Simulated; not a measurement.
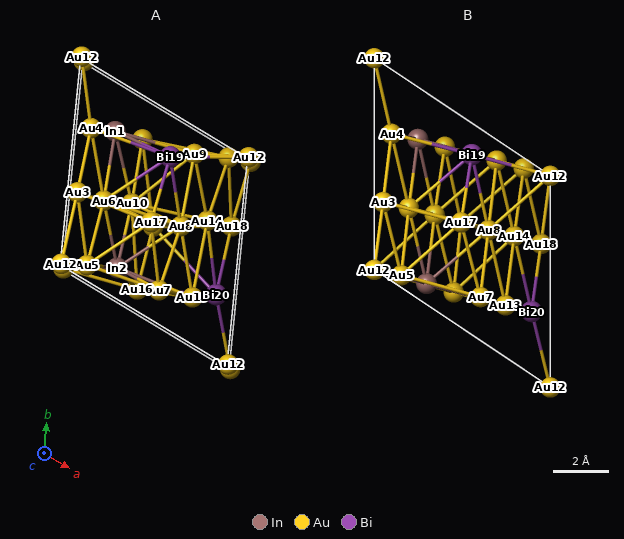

Two geometries of solid InBiAu₈ (a generated structure, set up in P1) (coarse preliminary run), drawn at one scale. One is the start of a relaxation, the other its converged end. A ball-and-stick model of the cell of the calculation, seen along the c axis.

Computed with an electronic-structure code, DFT PBEsol, scalar-relativistic, plane waves, PAW. (plane-wave cutoff 420 eV; k-point mesh 2 × 2 × 2; occupations gaussian; smearing width 0.1 eV; mesh shifted by (0.5, 0.5, 0.5); no spin polarisation; cell and atoms relaxed; force threshold 0.04 eV/Å; at most 50 steps)

Question: Which of the two is the end point?

Answer: Structure A is the relaxed one. Case: elements placed on the fcc lattice at random. The largest move relative to the cell is that of a Bi atom, 0.48 Å roughly along [0 −3 1]. By element the largest moves are Bi 0.48 Å, In 0.43 Å, Au 0.40 Å. The volume changes by −8.0 %, with a 8.121 → 7.532 Å (−7.3 %), b 8.121 → 7.919 Å (−2.5 %), c 8.121 → 7.600 Å (−6.4 %), α 106.6° → 103.5°, β 106.6° → 109.1°, γ 115.4° → 108.5°. Near-neighbour distances that change, for instance: Au–Bi 4.311 → 3.310 Å, Au–Bi 4.337 → 3.520 Å, Au–Au 3.088 → 3.803 Å, Au–Au 3.025 → 3.654 Å. The space group stays P1 (No. 1). The energy falls by 112 meV per atom in 11 accepted moves (13 points after the start). Largest force component: 0.74 eV/Å at the start, 0.013 eV/Å at the end. The pressure goes from −9.74 to −0.02 GPa. The line search rejected the trial step at point 8 of the run. At 1 point the geometry stayed and the basis and grid were re-selected for the new cell (energy shift of 0.2 meV per atom at most each time).

Limits of the set-up: the k-point mesh is coarse for a cell with partly filled bands.

Timing: the PBEsol cell relaxation behind this (20 atoms in its input) took 3 min of wall time on 4 threads of Intel Xeon Platinum 8175M (Skylake/Cascade Lake), with a peak memory of 2 GiB. Launch command: `dft run input.yaml --threads 4 --pin off --max-ram 9216MiB --backend cpu --events-out ev --progress --plain --runs-dir out`. The host was shared, and the program was a development build.
